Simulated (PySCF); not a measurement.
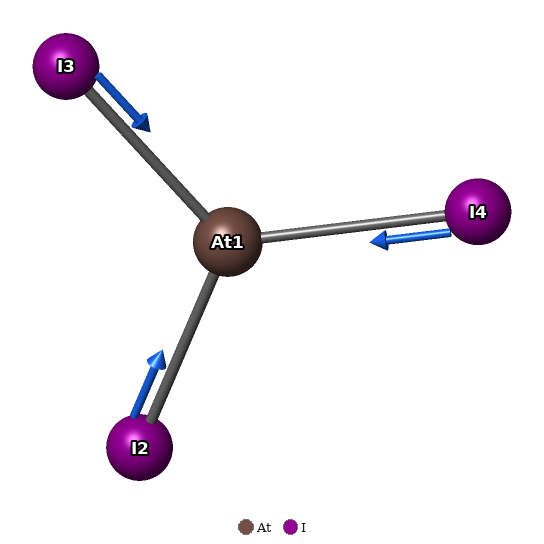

The arrows show one normal mode. Harmonic vibrations computed with RKS-based PBE0, At def2-SVP with ECP60, I def2-SVP with ECP28; scalar-relativistic core potentials; density fitting (PySCF 2.14.0) at a stationary point of the same level.

What kind of motion is it?

Answer. Mostly in-phase stretching of 3 At–I bonds.

Estimate its harmonic wavenumber.

Answer. 129 cm⁻¹, symmetry a1' in D3h, infrared intensity 0.0 km/mol; it is mode 4 of 6 counted from the lowest.

The run warned: a mode under 25 cm-1 is near the numerical noise.

Its softest mode lies under 30 cm⁻¹, so another, bent or twisted shape can't be ruled out.

The PySCF run behind this (4 atoms in its input) took 41 s (wall time) on 2 threads of Arm Neoverse V1. The host was shared with other jobs, which can slow a run.
